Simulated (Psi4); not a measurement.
# Excited-state calculation of TiF$_{4}$

The run: excited-state calculation of TiF$_{4}$, SMILES [F][Ti]([F])([F])[F]. Method and program: TDDFT (SVWN-RPA)/aug-cc-pVDZ, RKS (Psi4 1.11).

The geometry was optimised with SVWN-RPA/aug-cc-pVDZ.

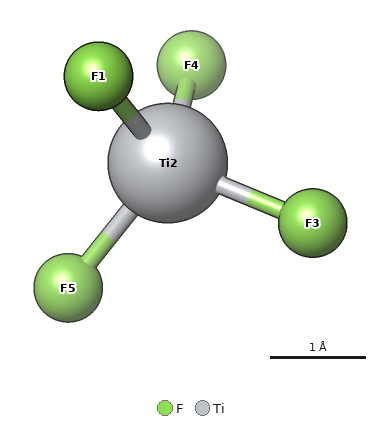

Fig. 1: The structure (ball-and-stick view, seen at a tilt; atoms are numbered from 1 in the order of the input). Sticks mark near contacts. Bond lengths as drawn: F–Ti 1.74 Å.

### The input (job.py)
```python
import psi4

psi4.set_memory(1600000000)
psi4.set_num_threads(1)
psi4.set_output_file('psi4.out', False)

mol = psi4.geometry("""
0 1
F      0.175025    -0.754802     1.554333
Ti     0.000373    -0.000131    -0.000439
F     -1.247904     1.204030     0.079097
F     -0.428528    -1.198466    -1.181816
F      1.500439     0.749649    -0.450475
symmetry c1
""")

psi4.set_options(dict(basis='aug-cc-pVDZ', reference='rks', save_jk=True))

from psi4.driver.procrouting.response.scf_response import tdscf_excitations
e_tot, wfn = psi4.energy('SVWN', molecule=mol, return_wfn=True)
states = tdscf_excitations(wfn, states=6, tda=False)
for k, s in enumerate(states, 1):
    print(f"root {k}: {s['EXCITATION ENERGY'] * 27.211386:.4f} eV  f = {s['OSCILLATOR STRENGTH (LEN)']:.4f}  {s['SYMMETRY']}")
print(f'total energy {e_tot:.8f} hartree = {e_tot * 27.211386:.5f} eV')
```

Machine: 1 thread of Intel Xeon (Granite Rapids), 12 GiB of memory available, shared host.

Launch command:
```bash
python job.py
```

### Output
```
Psi4 1.11 release

   => Loading Basis Set <=

    Name: AUG-CC-PVDZ
    Role: ORBITAL
    Keyword: BASIS

         ---------------------------------------------------------
                                   SCF
                              RKS Reference
                        1 Threads,   1525 MiB Core
         ---------------------------------------------------------

  ==> Geometry <==

    Molecular point group: c1
    Full point group: C1

    Geometry (in Angstrom), charge = 0, multiplicity = 1:

       Center              X                  Y                   Z               Mass
    ------------   -----------------  -----------------  -----------------  -----------------
         F            0.175029081536    -0.754814321641     1.554328239412    18.998403162730
         TI           0.000377081536    -0.000143321641    -0.000443760588    47.947941980000
         F           -1.247899918464     1.204017678359     0.079092239412    18.998403162730
         F           -0.428523918464    -1.198478321641    -1.181820760588    18.998403162730
         F            1.500443081536     0.749636678359    -0.450479760588    18.998403162730

  Running in c1 symmetry.

  Rotational constants: A =      0.11043  B =      0.11032  C =      0.11027 [cm^-1]
  Rotational constants: A =   3310.66520  B =   3307.42960  C =   3305.74126 [MHz]
  Nuclear repulsion =  332.037261425919837

  Charge       = 0
  Multiplicity = 1
  Electrons    = 58
  Nalpha       = 29
  Nbeta        = 29

  ==> Algorithm <==

  SCF Algorithm Type is DF.
  DIIS enabled.
  MOM disabled.
  Fractional occupation disabled.
  Guess Type is SAD.
  Energy threshold   = 1.00e-06
  Density threshold  = 1.00e-06
  Integral threshold = 1.00e-12

  ==> Primary Basis <==

  Basis Set: AUG-CC-PVDZ
    Blend: AUG-CC-PVDZ
    Number of shells: 55
    Number of basis functions: 151
    Number of Cartesian functions: 169
    Spherical Harmonics?: true
    Max angular momentum: 3

  ==> DFT Potential <==

   => LibXC <=

    Version 7.1.2

   => Composite Functional: SVWN <=

    Slater exchange
    Vosko, Wilk & Nusair (VWN5_RPA)

    Deriv               =              1
    GGA                 =          FALSE
    Meta                =          FALSE

    Exchange Hybrid     =          FALSE
    MP2 Hybrid          =          FALSE

   => Exchange Functionals <=

    1.0000         XC_LDA_X

   => Correlation Functionals <=

    1.0000   XC_LDA_C_VWN_RPA

   => LibXC Density Thresholds  <==

    XC_LDA_C_VWN_RPA:  1.00E-15
    XC_LDA_X:  1.00E-15

   => Molecular Quadrature <=

    Radial Scheme          =       TREUTLER
    Pruning Scheme         =           NONE
    Nuclear Scheme         =       TREUTLER

    Blocking Scheme        =         OCTREE
    BS radius alpha        =              1
    Pruning alpha          =              1
    Radial Points          =             75
    Spherical Points       =            302
    Total Points           =         110679
    Total Blocks           =            894
    Max Points             =            256
    Max Functions          =            151
    Weights Tolerance      =       1.00E-15

   => Loading Basis Set <=

    Name: (AUG-CC-PVDZ AUX)
    Role: JKFIT
    Keyword: DF_BASIS_SCF

  ==> Integral Setup <==

  DFHelper Memory: AOs need 0.113 GiB; user supplied 1.015 GiB.
  SCF_SUBTYPE=INCORE selected. In-core MEM_DF algorithm will be used.
  Using in-core AOs.

  ==> MemDFJK: Density-Fitted J/K Matrices <==

    J tasked:                   Yes
    K tasked:                    No
    wK tasked:                   No
    Memory [MiB]:              1039
    Algorithm:                 Core
    Schwarz Cutoff:           1E-12
    Mask sparsity (%):       0.0000
    Fitting Condition:        1E-10

   => Auxiliary Basis Set <=

  Basis Set: (AUG-CC-PVDZ AUX)
    Blend: AUG-CC-PVDZ-JKFIT + DEF2-UNIVERSAL-JKFIT
    Number of shells: 170
    Number of basis functions: 608
    Number of Cartesian functions: 781
    Spherical Harmonics?: true
    Max angular momentum: 6

  Cached 100.0% of DFT collocation blocks in 0.102 [GiB].

  Minimum eigenvalue in the overlap matrix is 6.9308657850E-05.
  Reciprocal condition number of the overlap matrix is 1.1056561946E-05.
    Using symmetric orthogonalization.

  ==> Pre-Iterations <==

  SCF Guess: Superposition of Atomic Densities via on-the-fly atomic UHF (no occupation information).

   -------------------------
    Irrep   Nso     Nmo
   -------------------------
     A        151     151
   -------------------------
    Total     151     151
   -------------------------

  ==> Iterations <==

                           Total Energy        Delta E     RMS |[F,P]|

   @DF-RKS iter SAD: -1244.75932408395602   -1.24476e+03   0.00000e+00
   @DF-RKS iter   1: -1245.63711023662381   -8.77786e-01   5.61166e-03 ADIIS/DIIS
   @DF-RKS iter   2: -1242.41512316737635    3.22199e+00   2.33567e-02 ADIIS/DIIS
   @DF-RKS iter   3: -1245.75892884816653   -3.34381e+00   3.48588e-03 ADIIS/DIIS
   @DF-RKS iter   4: -1245.84431128158826   -8.53824e-02   1.48465e-03 ADIIS/DIIS
   @DF-RKS iter   5: -1245.86274439616705   -1.84331e-02   3.75278e-05 DIIS
   @DF-RKS iter   6: -1245.86275136267977   -6.96651e-06   2.62833e-05 DIIS
   @DF-RKS iter   7: -1245.86275579825792   -4.43558e-06   1.14908e-05 DIIS
   @DF-RKS iter   8: -1245.86275681955317   -1.02130e-06   6.30232e-07 DIIS
   @DF-RKS iter   9: -1245.86275682214273   -2.58956e-09   2.19460e-07 DIIS
  Energy and wave function converged.

  ==> Post-Iterations <==

   Electrons on quadrature grid:
      Ntotal   =   58.0000283931 ; deviation = 2.839e-05

    Orbital Energies [Eh]
    ---------------------

    Doubly Occupied:

       1A   -177.343874     2A    -24.162958     3A    -24.162948
       4A    -24.162852     5A    -24.162753     6A    -19.563482
       7A    -16.390178     8A    -16.390175     9A    -16.390166
      10A     -2.343296    11A     -1.520441    12A     -1.520409
      13A     -1.520343    14A     -1.107210    15A     -1.091538
      16A     -1.091487    17A     -1.091388    18A     -0.472930
      19A     -0.472906    20A     -0.472798    21A     -0.460686
      22A     -0.460626    23A     -0.452155    24A     -0.428654
      25A     -0.428615    26A     -0.428601    27A     -0.412550
      28A     -0.412459    29A     -0.412450

    Virtual:

      30A     -0.179714    31A     -0.179653    32A     -0.131779
      33A     -0.131639    34A     -0.131592    35A     -0.053019
      36A     -0.001047    37A     -0.001042    38A     -0.001020
      39A      0.020585    40A      0.034321    41A      0.034325
      42A      0.034325    43A      0.034662    44A      0.034665
      45A      0.045418    46A      0.045424    47A      0.045463
      48A      0.122854    49A      0.122884    50A      0.122890
      51A      0.123306    52A      0.125737    53A      0.125756
      54A      0.191571    55A      0.191582    56A      0.191693
      57A      0.210481    58A      0.210528    59A      0.210641
      60A      0.211216    61A      0.211299    62A      0.211328
      63A      0.216497    64A      0.310299    65A      0.310351
      66A      0.310353    67A      0.328694    68A      0.328757
      69A      0.328915    70A      0.328985    71A      0.329011
      72A      0.329114    73A      0.334622    74A      0.334737
      75A      0.366351    76A      0.481788    77A      0.481837
      78A      0.481887    79A      0.482006    80A      0.598725
      81A      0.598989    82A      0.862745    83A      0.862775
      84A      0.863009    85A      0.957167    86A      0.957217
      87A      0.957248    88A      1.027104    89A      1.027305
      90A      1.098608    91A      1.099170    92A      1.099283
      93A      1.132703    94A      1.161903    95A      1.162299
      96A      1.162341    97A      1.255227    98A      1.255263
      99A      1.255404   100A      1.256028   101A      1.256240
     102A      1.256253   103A      1.297972   104A      1.298126
     105A      1.298340   106A      1.328002   107A      1.328517
     108A      1.328854   109A      1.340797   110A      1.341021
     111A      1.454651   112A      1.455103   113A      1.455257
     114A      1.561818   115A      1.682413   116A      1.821037
     117A      1.821266   118A      1.822180   119A      1.961382
     120A      1.962974   121A      2.010292   122A      2.010334
     123A      2.011518   124A      2.059353   125A      2.060105
     126A      2.061528   127A      2.290862   128A      3.030648
     129A      3.031595   130A      3.032503   131A      3.459908
     132A      4.262589   133A      4.263004   134A      4.320843
     135A      4.321207   136A      4.321579   137A      4.417751
     138A      4.418002   139A      4.418277   140A      4.450629
     141A      4.450933   142A      4.451104   143A      4.452944
     144A      4.453058   145A      4.453122   146A      4.476876
     147A      4.538017   148A      4.538315   149A      4.538503
     150A      4.614416   151A      4.614665

    Final Occupation by Irrep:
              A
    DOCC [    29 ]
    NA   [    29 ]
    NB   [    29 ]

  @DF-RKS Final Energy: -1245.86275682214273

   => Energetics <=

    Nuclear Repulsion Energy =            332.0372614259198372
    One-Electron Energy =               -2382.1330213289002131
    Two-Electron Energy =                 884.7187315417020272
    DFT Exchange-Correlation Energy =     -80.4857284608645926
    Empirical Dispersion Energy =           0.0000000000000000
    VV10 Nonlocal Energy =                  0.0000000000000000
    Total Energy =                      -1245.8627568221427282

Computation Completed

Properties will be evaluated at   0.000000,   0.000000,   0.000000 [a0]

Properties computed using the SCF density matrix

 Multipole Moments:

 ------------------------------------------------------------------------------------
     Multipole            Electronic (a.u.)      Nuclear  (a.u.)        Total (a.u.)
 ------------------------------------------------------------------------------------

 L = 1.  Multiply by 2.5417464519 to convert [e a0] to [Debye]
 Dipole X            :          0.0017884           -0.0005088            0.0012795
 Dipole Y            :          0.0001870            0.0001934            0.0003804
 Dipole Z            :         -0.0030523            0.0005988           -0.0024535
 Magnitude           :                                                    0.0027931

 ------------------------------------------------------------------------------------

	total time  =         12 seconds =       0.20 minutes

******************************************************************************************
**********                               WARNING                                **********
**********       The names of excited state variables changed between 1.5       **********
**********     and 1.6. For a quick solution, remove the symmetry specifier     **********
**********   from the variable name. For full details, see 'Notes on Psivars'   **********
**********                        in the documentation.                         **********
******************************************************************************************

         ---------------------------------------------------------
                         TDSCF excitation energies
         ---------------------------------------------------------

  ==> Options <==

     Residual threshold  : 1.0000e-04
     Initial guess       : denominators
     Reference           : RHF
     Solver type         : RPA (Hamiltonian)

  ==> Requested Excitations <==

      6 singlet states with A symmetry

  ==> Seeking the lowest 6 singlet states with A symmetry

                        Generalized Hamiltonian Solver

  ==> Options <==

    Max number of iterations        = 60
    Eigenvector tolerance           = 1.0000e-04
    Max number of expansion vectors = 1200

  => Iterations <=
                              Max[D[value]]     Max[|R|]   # vectors
  HamiltonianSolver iter   1:   2.45892e-01  8.10036e-02     24
  HamiltonianSolver iter   2:   2.78836e-03  4.82934e-02     30
  HamiltonianSolver iter   3:   2.11342e-04  2.41734e-02     42
  HamiltonianSolver iter   4:   4.43047e-05  1.28198e-02     54
  HamiltonianSolver iter   5:   1.20467e-05  4.31663e-03     66
  HamiltonianSolver iter   6:   1.44065e-06  2.35322e-03     78
  HamiltonianSolver iter   7:   4.72232e-07  1.09207e-03     90
  HamiltonianSolver iter   8:   8.93063e-08  4.94281e-04    102
  HamiltonianSolver iter   9:   1.74889e-08  1.90899e-04    108
  HamiltonianSolver iter  10:   2.84652e-09  9.23587e-05    114      Converged

******************************************************************************************
**********                               WARNING                                **********
**********  Length-gauge rotatory strengths are **NOT** gauge-origin invariant  **********
******************************************************************************************

                                    Excitation Energy         Total Energy        Oscillator Strength             Rotatory Strength
     #   Sym: GS->ES (Trans)        au              eV              au          au (length)    au (velocity)    au (length)    au (velocity)
    ---- -------------------- --------------- --------------- --------------- --------------- --------------- --------------- ---------------
     1        A->A (1 A)       0.23450         6.38113        -1245.62825      0.0000          0.0000          0.0000         -0.0000
     2        A->A (1 A)       0.23455         6.38240        -1245.62821      0.0000          0.0000         -0.0000         -0.0000
     3        A->A (1 A)       0.23462         6.38422        -1245.62814      0.0000          0.0000          0.0000          0.0000
     4        A->A (1 A)       0.24277         6.60611        -1245.61999      0.0094          0.0078          0.0000          0.0000
     5        A->A (1 A)       0.24280         6.60684        -1245.61996      0.0094          0.0078         -0.0000         -0.0000
     6        A->A (1 A)       0.24283         6.60786        -1245.61992      0.0096          0.0079         -0.0000         -0.0000

Contributing excitations and de-excitations
Only contributions with abs(coeff) > 1.00e-01 will be printed:

Excited State    1 (1 A):   0.23450 au   194.30 nm f = 0.0000
  Sums of squares: Xssq =  1.000061e+00; Yssq =  6.122807e-05; Xssq - Yssq =  1.000000e+00
     28a  ->  30a     0.800851 (64.136%)
     29a  ->  31a    -0.583925 (34.097%)

Excited State    2 (1 A):   0.23455 au   194.26 nm f = 0.0000
  Sums of squares: Xssq =  1.000062e+00; Yssq =  6.198008e-05; Xssq - Yssq =  1.000000e+00
     27a  ->  30a    -0.601121 (36.135%)
     28a  ->  31a    -0.493945 (24.398%)
     29a  ->  30a     0.615442 (37.877%)

Excited State    3 (1 A):   0.23462 au   194.20 nm f = 0.0000
  Sums of squares: Xssq =  1.000062e+00; Yssq =  6.207105e-05; Xssq - Yssq =  1.000000e+00
     27a  ->  31a    -0.782439 (61.221%)
     28a  ->  30a    -0.319203 (10.189%)
     29a  ->  31a    -0.518951 (26.931%)

Excited State    4 (1 A):   0.24277 au   187.68 nm f = 0.0094
  Sums of squares: Xssq =  1.000955e+00; Yssq =  9.545774e-04; Xssq - Yssq =  1.000000e+00
     24a  ->  31a     0.293853 ( 8.635%)
     25a  ->  30a     0.161605 ( 2.612%)
     26a  ->  30a    -0.118138 ( 1.396%)
     26a  ->  31a    -0.144915 ( 2.100%)
     27a  ->  30a     0.701243 (49.174%)
     28a  ->  30a     0.105875 ( 1.121%)
     28a  ->  31a    -0.438258 (19.207%)
     29a  ->  30a     0.315417 ( 9.949%)
     29a  ->  31a     0.114840 ( 1.319%)

Excited State    5 (1 A):   0.24280 au   187.66 nm f = 0.0094
  Sums of squares: Xssq =  1.000954e+00; Yssq =  9.542059e-04; Xssq - Yssq =  1.000000e+00
     24a  ->  30a    -0.246371 ( 6.070%)
     25a  ->  30a    -0.153885 ( 2.368%)
     25a  ->  31a    -0.152277 ( 2.319%)
     26a  ->  30a    -0.175384 ( 3.076%)
     26a  ->  31a     0.120233 ( 1.446%)
     27a  ->  31a     0.550319 (30.285%)
     28a  ->  30a    -0.432262 (18.685%)
     28a  ->  31a    -0.107871 ( 1.164%)
     29a  ->  31a    -0.540948 (29.262%)

Excited State    6 (1 A):   0.24283 au   187.63 nm f = 0.0096
  Sums of squares: Xssq =  1.000966e+00; Yssq =  9.662599e-04; Xssq - Yssq =  1.000000e+00
     25a  ->  30a     0.190905 ( 3.644%)
     25a  ->  31a     0.201004 ( 4.040%)
     26a  ->  30a    -0.203470 ( 4.140%)
     26a  ->  31a     0.189922 ( 3.607%)
     27a  ->  30a    -0.117282 ( 1.376%)
     28a  ->  31a    -0.633717 (40.160%)
     29a  ->  30a    -0.623116 (38.827%)

******************************************************************************************
**********                               WARNING                                **********
**********       The names of excited state variables changed between 1.5       **********
**********     and 1.6. For a quick solution, remove the symmetry specifier     **********
**********   from the variable name. For full details, see 'Notes on Psivars'   **********
**********                        in the documentation.                         **********
******************************************************************************************
```

### Standard output
```
root 1: 6.3811 eV  f = 0.0000  A
root 2: 6.3824 eV  f = 0.0000  A
root 3: 6.3842 eV  f = 0.0000  A
root 4: 6.6061 eV  f = 0.0094  A
root 5: 6.6068 eV  f = 0.0094  A
root 6: 6.6079 eV  f = 0.0096  A
total energy -1245.86275682 hartree = -33901.65238 eV
```

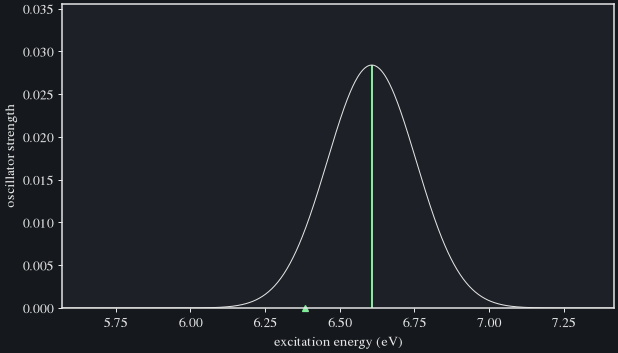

Fig. 2: Computed excitations as sticks (degenerate states added up, dark ones marked on the axis), with a Gaussian envelope of 0.35 eV full width at half maximum, scaled to the tallest. Of the 6 states the lowest lies at 6.38 eV (f = 0.000); the strongest line is at 6.61 eV, or 188 nm (f = 0.028, summed over 3 states that lie within 0.004 eV).

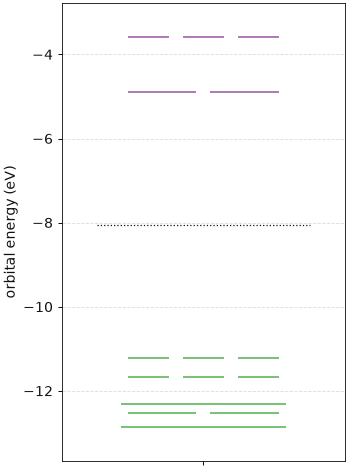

Fig. 3: Orbital energies near the frontier; the dotted line parts filled from empty levels, and levels within 0.02 eV of each other stand side by side. Highest filled −11.22 eV, lowest empty −4.89 eV, 6.33 eV apart.

### Key numbers

| quantity | value |
| --- | --- |
| outcome | converged |
| total energy | −1245.862757 hartree |
| basis functions | 151 |
| HOMO | −11.22 eV |
| LUMO | −4.89 eV |
| dipole moment | 0.01 D |
| lowest excitation | 6.38 eV |
| wall time | 48 s |
| peak memory | 0.94 GiB |
